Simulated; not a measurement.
Ca₃Ti: single-point calculation

Ca₃Ti (4 atoms in the cell), computed with DFT PBE, scalar-relativistic, plane waves, PAW, no spin polarisation.

The structure was made by swapping elements on the sites of another compound; it need not be a known phase. It belongs to a series of runs on one base structure; here: Cu3Au (L1_2) type (Pm-3m, No. 221). Figures and captions count atoms from 1; the log counts them from 0 in places.

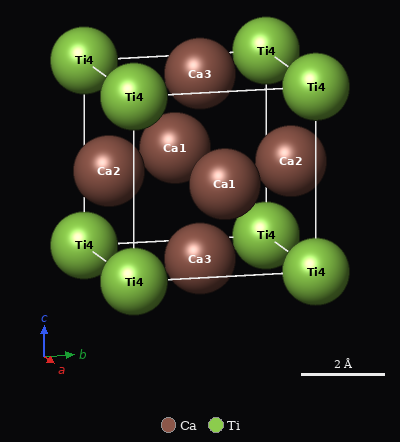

Figure 1. The input geometry (spheres-only view of the cell of the calculation, seen slightly off an axis; atoms are numbered from 1 in the order of the input).

Summary

```json
{"quantity": "outcome", "value": "converged"}
{"quantity": "space group (tolerance 0.01 Å)", "value": "Pm-3m (221)"}
{"quantity": "electrons treated", "value": "42"}
{"quantity": "free energy", "value": "−7947.0281 eV"}
{"quantity": "Fermi energy", "value": "9.506 eV"}
{"quantity": "gap on the k-point mesh", "value": "none (metallic)"}
{"quantity": "pressure", "value": "12.85 GPa"}
{"quantity": "largest force (length of the vector)", "value": "under 0.001 eV/Å"}
{"quantity": "hardware", "value": "1 thread of AMD EPYC (Zen 3), 189 GiB of memory available, shared host"}
{"quantity": "wall time", "value": "3.5 s"}
{"quantity": "peak memory", "value": "0.35 GiB"}
```

Remarks

The cell is under a pressure of 12.9 GPa at this level, so it is not at its equilibrium volume.

The input
```yaml
crystal:
  lattice:
    - [4.5935423263, 0.0, 0.0]
    - [0.0, 4.5935423263, 0.0]
    - [0.0, 0.0, 4.5935423263]
  atoms:
    - { symbol: Ca, position: [0.0, 0.5, 0.5] }
    - { symbol: Ca, position: [0.5, 0.0, 0.5] }
    - { symbol: Ca, position: [0.5, 0.5, 0.0] }
    - { symbol: Ti, position: [0.0, 0.0, 0.0] }
basis:
  ecutwfc: 420
kpoints:
  mp_grid: { grid: [4, 4, 4] }
hamiltonian:
  xc: pbe
scf:
  occupations: { method: gaussian, width: 0.1 }
  lower_state_search: "off"
output:
  forces: true
  stress: true
  eigenvalues: true
```

Run as:
```bash
dft run input.yaml --threads 1 --pin off --max-ram 2560MiB --backend cpu --events-out ev --progress --plain --runs-dir out
```

Output
```
Engine: dft, x86_64-unknown-linux-gnu
Pseudopotentials: kind: paw
Pseudopotential: Ca, paw, valence charge 10, recommended cutoff 420 eV (normal), Ca.paw
Pseudopotential: Ti, paw, valence charge 12, recommended cutoff 420 eV (normal), Ti.paw
Functional definition: PBE
  parameter kappa = 0.804
  parameter beta = 0.06672455060314922
  exchange = pbe_x(kappa = kappa, mu = beta*pi^2/3)
  correlation = pbe_c(beta = beta)
Crystal: 4 atoms, lattice volume = 96.927 Å³
Basis set: ecut = 420 eV, 1863 PW (Γ), exchange–correlation on 64×64×64 points (8 copies of the dense FFT grid, shifted against one another)
Bands: 26, of which v1, the nominal top of the filled ones, is band 21 counted from 1 (20 counted from 0)
Symmetry: 48 space group operations
Space group: Pm-3m (ITA 221), of the structure as read, at distance tolerance 4.6e-5 Å
k-points: 10 of 64
Non-local potential: Ca, projectors of the file, l = 0: 3, l = 1: 2, l = 2: 2
Non-local potential: Ti, projectors of the file, l = 0: 3, l = 1: 2, l = 2: 3, l = 3: 1
PAW form: soft (Blöchl's): semilocal exchange-correlation on the pseudo side does not see the compensation charge
PAW one-centre angular grid: Ca, 110 points (default); XC on 64 Gauss nodes
PAW one-centre angular grid: Ti, 590 points (default); XC on 64 Gauss nodes
Initial density: superposition of atomic densities (neutral atoms: chi_scale 0, normalization atom), corrected by the library's trained network
Initial wavefunctions: pseudopotential atomic-orbital guess
Functional: x = pbe(κ = 0.804, μ = 0.2195149727645171), c = pbe(β = 0.06672455060314922)
SCF iter   1: F=—  HF=-7947.031566 eV  |F-HF|=—  |Δ(HF+E_count)|=         —  Δρ=5.06e-3  dr2=3.97e-2  ethr=1.77e-3  ⟨swp⟩=5.8  Hψ=1237  notcnv=0
preconditioner: auto → Resta (q_TF=auto, 2.373 Å⁻¹)  ε∞=38.0  [insulator: Δε(μ)=0.105 eV  Ē_g=1.961 eV  σ=0.100 eV  W_gap=0.52  n_scr=26 (ndim 8)  ℏωp=11.9 eV  f_vac=0.000  D(μ)=7.78/eV (n_scr^D=80)  ε∞_Penn≈38.0]
SCF iter   2: F=—  HF=-7947.028575 eV  |F-HF|=—  |Δ(HF+E_count)|=   2.99e-3  Δρ=1.74e-3  dr2=4.00e-3  ethr=9.46e-5  ⟨swp⟩=1.4  Hψ=345  notcnv=0
SCF iter   3: F=—  HF=-7947.028263 eV  |F-HF|=—  |Δ(HF+E_count)|=   3.12e-4  Δρ=5.40e-4  dr2=3.84e-4  ethr=9.52e-6  ⟨swp⟩=1.9  Hψ=287  notcnv=0
SCF iter   4: F=—  HF=-7947.028216 eV  |F-HF|=—  |Δ(HF+E_count)|=   4.62e-5  Δρ=1.03e-4  dr2=1.72e-5  ethr=9.13e-7  ⟨swp⟩=2.0  Hψ=289  notcnv=0
SCF iter   5: F=—  HF=-7947.028131 eV  |F-HF|=—  |Δ(HF+E_count)|=   8.50e-5  Δρ=1.75e-5  dr2=4.79e-7  ethr=4.09e-8  ⟨swp⟩=2.0  Hψ=294  notcnv=0
SCF iter   6: F=-7947.028132 eV  HF=-7947.028132 eV  |F-HF|=1.29e-8  |Δ(HF+E_count)|=   5.23e-8  Δρ=2.97e-6  dr2=1.88e-8  ethr=2.38e-10  ⟨swp⟩=5.7  Hψ=1082  notcnv=0
SCF 1 converged in 6 iterations: F = -7947.028132 eV  dr2 = 1.88e-8
  greatest PAW one-centre occupation: 0.999 electrons in one spin orbital (limit 2), on the Ti atom at site 3 (counted from 0), in its partial waves of l = 0
SCF converged after 6 iterations
Free energy (F): -7947.028132 eV
Harris-Foulkes:  -7947.028132 eV  (|F-HF|=1.29e-8)
Internal energy: -7946.990835 eV  (E = F + TS)
E sigma→0 (E₀):  -7947.009483 eV
Entropy (-TS):   -0.037297 eV (-9.324 meV/atom)
Fermi energy:    9.506005 eV
--- Per-component energies (eV) ---
  E_band       = -557.347819
  E_kinetic    = 1118.201936
  E_local      = -3034.362482  (includes V_loc(G=0)·N_el)
  E_nonlocal   = 204.713235
  E_hartree    = 1079.643610
  E_xc         = -511.055600
  E_vxc        = -638.107696  (∫ρ·V_xc dr)
  E_paw        = -3624.407455  (= ΣΔE_a)
  E_vpaw       = -367.076289  (= ΣTr[D̂ρ^β])
  E_aug_tail   = 0.000102  (compensation charges beyond the density's cutoff)
  E_ewald      = -3179.724181
  E_smearing   = -0.037297  (= −TS)
  E_closure    = -0.000000  (closes the sum)
  Σ components = -7947.028132   (vs F -7947.028132, Δ=0.00e0)
--- Forces (eV/Å), atoms counted from 1 ---
  atom   1  Ca     0.00000000    -0.00000000     0.00000000
  atom   2  Ca     0.00000000    -0.00000000     0.00000000
  atom   3  Ca    -0.00000000     0.00000000     0.00000000
  atom   4  Ti    -0.00000000    -0.00000000    -0.00000000
  max |Σ_I F_I| component: 3.54e-29 eV/Å
--- Stress (GPa, compression-positive) ---
       12.852162       0.000000       0.000000
        0.000000      12.852162      -0.000000
        0.000000      -0.000000      12.852162
  P = ⅓ Tr σ = 12.8522 GPa (128.522 kbar)
--- Band table (eV; the first three rows and the last of 10) ---
  k-point 0: bands = ["-47.3546", "-31.0898", "-30.9418", "-30.9418", "-23.6398", "-23.6398", "-23.6398", "-12.4243", "-12.4243", "-12.4243", "-12.0058", "-12.0058", "-12.0058", "-11.8532", "-11.8532", "-11.8532", "4.7035", "8.1958", "8.1981", "8.1981", "9.1501", "9.1501", "9.1501", "11.8236", "11.8236", "11.8236"]
  k-point 1: bands = ["-47.3546", "-31.0711", "-30.9607", "-30.9415", "-23.6399", "-23.6396", "-23.6396", "-12.3808", "-12.3808", "-12.3542", "-12.0261", "-12.0261", "-12.0147", "-11.9505", "-11.8812", "-11.8812", "5.2596", "7.9765", "8.5332", "8.6497", "9.3642", "9.3725", "9.3725", "11.1013", "11.2505", "11.2505"]
  k-point 2: bands = ["-47.3545", "-31.0410", "-30.9910", "-30.9412", "-23.6400", "-23.6394", "-23.6394", "-12.3238", "-12.3238", "-12.1870", "-12.1447", "-12.0639", "-12.0639", "-12.0235", "-11.9051", "-11.9051", "6.5289", "6.8533", "8.9323", "9.3477", "9.6711", "9.7770", "9.7770", "10.5271", "10.5529", "10.5529"]
  k-point 9: bands = ["-47.3544", "-30.9898", "-30.9898", "-30.9898", "-23.6421", "-23.6421", "-23.6421", "-12.6894", "-12.3284", "-12.3284", "-12.3284", "-11.9177", "-11.9177", "-11.8166", "-11.8166", "-11.8166", "7.7095", "8.2295", "8.2295", "8.2295", "10.2356", "10.2356", "10.2356", "10.4420", "10.4420", "10.6733"]
```

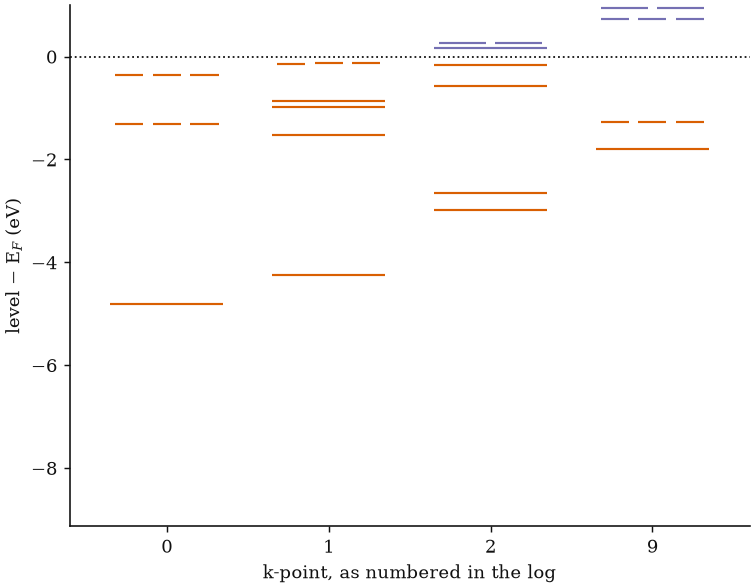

Figure 2. Kohn–Sham levels near the Fermi level (dotted) at the few k-points that the log prints; levels within 0.02 eV of each other stand side by side. The system is metallic on the full mesh.
